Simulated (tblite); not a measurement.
Geometry relaxation of C6H13ClOSi

The run: geometry relaxation of C6H13ClOSi. Method and program: GFN2-xTB geometry optimisation, gas phase (tblite 0.8.0).

It belongs to a series of runs on one base structure; here: C replaced by Si.

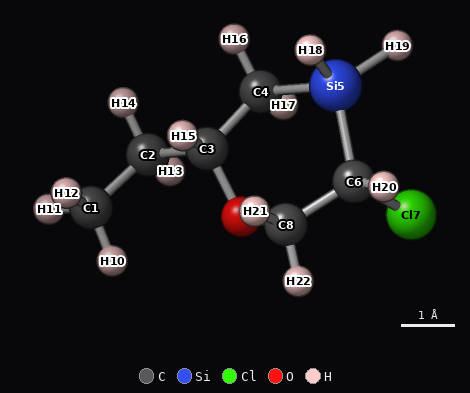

Fig. 1: The structure as given in the input (ball-and-stick view, seen at a tilt; atoms are numbered from 1 in the order of the input).

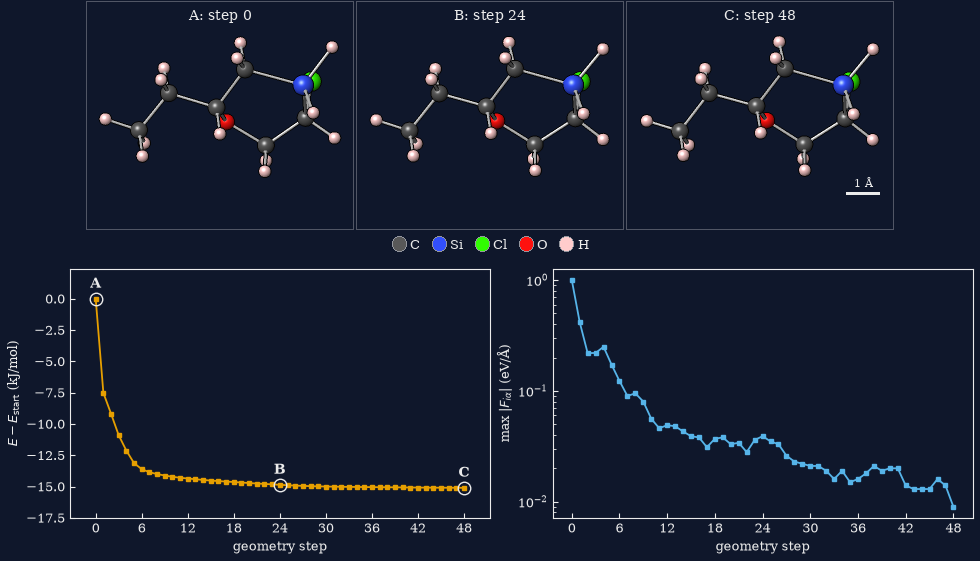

Fig. 2: Frames of the relaxation (ball-and-stick view, seen at a tilt) above the curves, on which the letters mark them (steps are counted from 0).

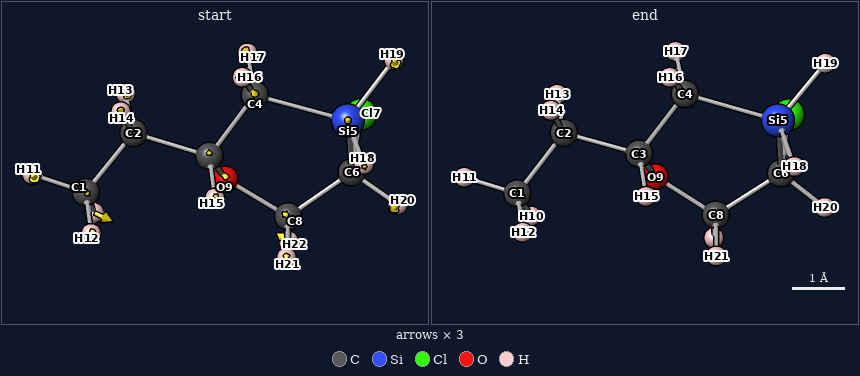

Fig. 3: Before (left) and after (right) the relaxation, at one scale (ball-and-stick view, seen at a tilt). The yellow arrows give the displacements, magnified 3 times. After 48 geometry steps the energy has fallen by 15.1 kJ/mol. Largest force component: 1 eV/Å at the start, 0.009 eV/Å at the end. The atom that moves furthest after the best rigid fit is H10 (0.15 Å). By element the largest moves are H 0.15 Å, C 0.06 Å, Cl 0.05 Å, O 0.05 Å, Si 0.05 Å. Among the contacts that change: Si5–C6 1.876 → 1.914 Å, C8–O9 1.433 → 1.398 Å, Si5–H19 1.492 → 1.459 Å, C2–C3 1.554 → 1.531 Å. Among the angles that change: C6–Si5–H19 114.7° → 110.0°, Si5–C6–H20 110.0° → 114.4°, H18–Si5–H19 109.1° → 112.5°. (Atoms are counted from 1 in the order of the input.)

The input that produced these results follows, with the program's output.

Input file
```
{"job": {"kind": "relax", "xc": "GFN2-xTB", "basis": "xTB"}, "charge": 0, "multiplicity": 1}
C     -2.879200    -0.567100    -0.596100
C     -1.976600     0.576900    -0.169900
C     -0.555700     0.074400     0.209400
C      0.286400     1.260600     0.705200
Si     2.044200     0.696600     1.104700
C      2.419800    -0.453700    -0.329500
Cl     2.977000     0.553700    -1.712100
C      1.202000    -1.280000    -0.720300
O      0.028300    -0.497000    -0.973000
H     -2.514200    -1.061000    -1.490500
H     -3.890100    -0.179500    -0.821100
H     -2.987700    -1.317100     0.198200
H     -1.915700     1.297100    -0.972400
H     -2.418600     1.082000     0.696000
H     -0.659700    -0.690700     0.979100
H     -0.166000     1.704000     1.617000
H      0.349600     2.030100    -0.057500
H      2.034700    -0.076200     2.371000
H      2.983400     1.847300     1.242400
H      3.263200    -1.114900    -0.071100
H      0.957800    -2.025700     0.048700
H      1.406600    -1.840400    -1.642500
```

The first line tells a small driver script what to run in tblite; the rest is the geometry in Å.

Launch command:
```bash
OMP_NUM_THREADS=1 python <driver script> task.json out
```

The program's output
```
step      E/eV     max force
  0    -811.38207    1.317
  1    -811.46000    0.494
  2    -811.47724    0.302
  3    -811.49511    0.279
  4    -811.50783    0.352
  5    -811.51818    0.229
  6    -811.52311    0.141
  7    -811.52570    0.094
  8    -811.52718    0.107
  9    -811.52842    0.089
 10    -811.52944    0.068
 11    -811.53026    0.057
 12    -811.53089    0.054
 13    -811.53148    0.053
 14    -811.53207    0.051
 15    -811.53260    0.048
 16    -811.53303    0.048
 17    -811.53340    0.039
 18    -811.53378    0.047
 19    -811.53422    0.045
 20    -811.53464    0.043
 21    -811.53502    0.039
 22    -811.53537    0.038
 23    -811.53573    0.043
 24    -811.53610    0.042
 25    -811.53645    0.041
 26    -811.53674    0.049
 27    -811.53699    0.042
 28    -811.53721    0.029
 29    -811.53738    0.025
 30    -811.53752    0.024
 31    -811.53764    0.026
 32    -811.53774    0.021
 33    -811.53782    0.020
 34    -811.53789    0.022
 35    -811.53796    0.018
 36    -811.53802    0.017
 37    -811.53807    0.018
 38    -811.53813    0.021
 39    -811.53819    0.019
 40    -811.53826    0.021
 41    -811.53834    0.023
 42    -811.53839    0.019
 43    -811.53843    0.014
 44    -811.53847    0.014
 45    -811.53850    0.018
 46    -811.53854    0.019
 47    -811.53857    0.016
 48    -811.53860    0.010
```

Trajectory as extended XYZ (Å, eV, eV/Å), 5 of the 49 frames kept, from step=0 to step=48
```
22
Properties=species:S:1:pos:R:3:forces:R:3 step=0 energy=-811.38207
C    -2.8792   -0.5671   -0.5961   -0.8370  -0.1100   0.0470
C    -1.9766    0.5769   -0.1699    0.2540  -0.4810   0.3390
C    -0.5557    0.0744    0.2094   -0.2940   0.7990  -1.0050
C     0.2864    1.2606    0.7052   -0.0250  -0.0110   0.8430
Si    2.0442    0.6966    1.1047    0.1650   0.7830   0.9370
C     2.4198   -0.4537   -0.3295    0.5270  -0.5590  -0.0410
Cl    2.9770    0.5537   -1.7121   -0.1170  -0.1720   0.0890
C     1.2020   -1.2800   -0.7203   -0.7050   0.3460  -0.4500
O     0.0283   -0.4970   -0.9730    0.5010  -0.3200   0.6420
H    -2.5142   -1.0610   -1.4905    0.1610   0.0270   0.0240
H    -3.8901   -0.1795   -0.8211    0.4330  -0.1630   0.1020
H    -2.9877   -1.3171    0.1982    0.1090   0.2200  -0.1840
H    -1.9157    1.2971   -0.9724    0.2060   0.1630  -0.2520
H    -2.4186    1.0820    0.6960    0.1690  -0.0920  -0.0150
H    -0.6597   -0.6907    0.9791    0.1250  -0.1770   0.1990
H    -0.1660    1.7040    1.6170    0.0580  -0.2020  -0.6250
H     0.3496    2.0301   -0.0575   -0.3010   0.0410  -0.1290
H     2.0347   -0.0762    2.3710    0.0480   0.0140  -0.2110
H     2.9834    1.8473    1.2424   -0.2710  -0.4750  -0.1710
H     3.2632   -1.1149   -0.0711   -0.2860   0.0460  -0.3340
H     0.9578   -2.0257    0.0487    0.2290   0.0960   0.2320
H     1.4066   -1.8404   -1.6425   -0.1490   0.2270  -0.0370
22
Properties=species:S:1:pos:R:3:forces:R:3 step=12 energy=-811.53089
C    -2.8831   -0.5746   -0.5990    0.0060   0.0010   0.0090
C    -1.9627    0.5627   -0.1760    0.0200   0.0040   0.0080
C    -0.5526    0.0939    0.1992    0.0030  -0.0020  -0.0170
C     0.2767    1.2752    0.7252   -0.0190  -0.0200   0.0170
Si    2.0364    0.7099    1.1500   -0.0120  -0.0200  -0.0360
C     2.4253   -0.4651   -0.3127   -0.0280   0.0000   0.0150
Cl    2.9563    0.5434   -1.6971   -0.0080  -0.0200   0.0480
C     1.1829   -1.2555   -0.7150   -0.0020   0.0080  -0.0080
O     0.0389   -0.4846   -0.9494   -0.0070   0.0040  -0.0340
H    -2.4926   -1.0660   -1.4851    0.0440  -0.0100   0.0110
H    -3.8734   -0.1868   -0.8246   -0.0120   0.0020  -0.0130
H    -2.9760   -1.3098    0.1968    0.0110  -0.0240   0.0160
H    -1.8800    1.2830   -0.9911    0.0240  -0.0080  -0.0060
H    -2.3822    1.0735    0.6936   -0.0270   0.0070  -0.0240
H    -0.6277   -0.6816    0.9833    0.0030   0.0290   0.0110
H    -0.2328    1.7076    1.5849    0.0160   0.0240   0.0180
H     0.3019    2.0373   -0.0565    0.0020  -0.0150   0.0300
H     2.0489   -0.0977    2.3782   -0.0100  -0.0080   0.0040
H     2.9934    1.8073    1.2034    0.0380   0.0050  -0.0190
H     3.2375   -1.1682   -0.1215   -0.0100   0.0490  -0.0210
H     0.9918   -1.9949    0.0830   -0.0090   0.0020  -0.0180
H     1.3629   -1.7895   -1.6538   -0.0200  -0.0090   0.0090
22
Properties=species:S:1:pos:R:3:forces:R:3 step=24 energy=-811.53610
C    -2.8637   -0.5857   -0.5977   -0.0010  -0.0080   0.0060
C    -1.9604    0.5682   -0.1792   -0.0320  -0.0050  -0.0190
C    -0.5537    0.1054    0.2097   -0.0290  -0.0120  -0.0210
C     0.2778    1.2821    0.7404   -0.0180  -0.0010   0.0040
Si    2.0362    0.7052    1.1511    0.0110   0.0110   0.0120
C     2.4091   -0.4670   -0.3121   -0.0040  -0.0270  -0.0250
Cl    2.9363    0.5589   -1.6830   -0.0090  -0.0110  -0.0060
C     1.1669   -1.2518   -0.7184   -0.0280  -0.0080  -0.0100
O     0.0299   -0.4699   -0.9445    0.0090   0.0210  -0.0200
H    -2.4445   -1.0854   -1.4672   -0.0060  -0.0030   0.0310
H    -3.8561   -0.2157   -0.8482    0.0390  -0.0090  -0.0110
H    -2.9615   -1.3106    0.2087    0.0110   0.0100  -0.0080
H    -1.8637    1.2687   -1.0097   -0.0080   0.0150   0.0000
H    -2.3996    1.0948    0.6702    0.0060   0.0030   0.0000
H    -0.6291   -0.6730    0.9897   -0.0040   0.0150   0.0290
H    -0.2238    1.7120    1.6058   -0.0040   0.0080   0.0180
H     0.2998    2.0484   -0.0359    0.0100   0.0090   0.0060
H     2.0393   -0.1026    2.3803    0.0060   0.0110  -0.0020
H     3.0227    1.7798    1.1726   -0.0100  -0.0040   0.0220
H     3.2263   -1.1635   -0.1293    0.0110  -0.0220  -0.0140
H     0.9677   -1.9952    0.0734    0.0180   0.0000   0.0070
H     1.3340   -1.7837   -1.6606    0.0290   0.0050   0.0000
22
Properties=species:S:1:pos:R:3:forces:R:3 step=36 energy=-811.53802
C    -2.8509   -0.5933   -0.5958   -0.0020  -0.0020   0.0040
C    -1.9637    0.5750   -0.1861    0.0040   0.0050   0.0040
C    -0.5570    0.1167    0.2094    0.0000   0.0050   0.0070
C     0.2783    1.2879    0.7483   -0.0040  -0.0040  -0.0030
Si    2.0376    0.6999    1.1509   -0.0130   0.0000  -0.0100
C     2.4045   -0.4729   -0.3167    0.0000  -0.0010   0.0070
Cl    2.9227    0.5556   -1.6893    0.0010   0.0000  -0.0010
C     1.1578   -1.2510   -0.7211    0.0010   0.0020  -0.0050
O     0.0273   -0.4598   -0.9448   -0.0050   0.0070   0.0030
H    -2.4119   -1.1077   -1.4456    0.0020  -0.0080  -0.0020
H    -3.8407   -0.2388   -0.8716   -0.0050   0.0060  -0.0150
H    -2.9546   -1.3017    0.2233   -0.0020  -0.0060   0.0160
H    -1.8699    1.2707   -1.0208    0.0010   0.0020  -0.0050
H    -2.4089    1.1047    0.6582    0.0050   0.0030   0.0050
H    -0.6376   -0.6583    0.9929    0.0080  -0.0040  -0.0070
H    -0.2192    1.7100    1.6209    0.0030  -0.0070  -0.0040
H     0.3021    2.0645   -0.0177    0.0040  -0.0060   0.0010
H     2.0413   -0.1019    2.3835    0.0020  -0.0100  -0.0060
H     3.0272    1.7705    1.1806    0.0010   0.0070   0.0040
H     3.2209   -1.1740   -0.1455    0.0020   0.0020   0.0100
H     0.9574   -1.9975    0.0675    0.0010   0.0120   0.0070
H     1.3267   -1.7791   -1.6649   -0.0030  -0.0040  -0.0090
22
Properties=species:S:1:pos:R:3:forces:R:3 step=48 energy=-811.53860
C    -2.8485   -0.5955   -0.5915   -0.0050  -0.0050   0.0030
C    -1.9638    0.5768   -0.1869   -0.0090  -0.0010  -0.0020
C    -0.5569    0.1198    0.2069   -0.0030  -0.0040  -0.0020
C     0.2775    1.2881    0.7502    0.0020   0.0040   0.0000
Si    2.0361    0.6987    1.1490    0.0080   0.0000   0.0050
C     2.4042   -0.4710   -0.3202    0.0040   0.0000  -0.0030
Cl    2.9283    0.5522   -1.6946    0.0020  -0.0050   0.0070
C     1.1555   -1.2464   -0.7239    0.0050   0.0000  -0.0010
O     0.0280   -0.4513   -0.9493    0.0040  -0.0060   0.0010
H    -2.3963   -1.1249   -1.4255   -0.0060   0.0020   0.0010
H    -3.8333   -0.2442   -0.8899    0.0060   0.0050  -0.0060
H    -2.9664   -1.2906    0.2374   -0.0030   0.0010   0.0080
H    -1.8721    1.2700   -1.0241    0.0030  -0.0010  -0.0040
H    -2.4072    1.1088    0.6566   -0.0060   0.0020   0.0040
H    -0.6353   -0.6591    0.9865   -0.0030  -0.0060   0.0020
H    -0.2192    1.7064    1.6247   -0.0030   0.0010   0.0020
H     0.3021    2.0670   -0.0131   -0.0010   0.0070  -0.0030
H     2.0439   -0.1173    2.3726   -0.0030   0.0020   0.0010
H     3.0213    1.7735    1.1898    0.0000  -0.0040  -0.0030
H     3.2177   -1.1741   -0.1432    0.0050   0.0030  -0.0050
H     0.9521   -1.9872    0.0695    0.0020   0.0010  -0.0050
H     1.3220   -1.7801   -1.6653    0.0010   0.0040  -0.0010
```

Summary

| quantity | value |
| --- | --- |
| outcome | converged |
| total energy | −811.5386 eV |
| hardware | 1 CPU thread, shared host |
| peak memory | 0.18 GiB |

The GFN2-xTB geometry optimisation behind this (22 atoms in its input) needed 0.41 s of wall time on one thread of Arm Neoverse V2. The machine was shared with other jobs, which can slow a run.
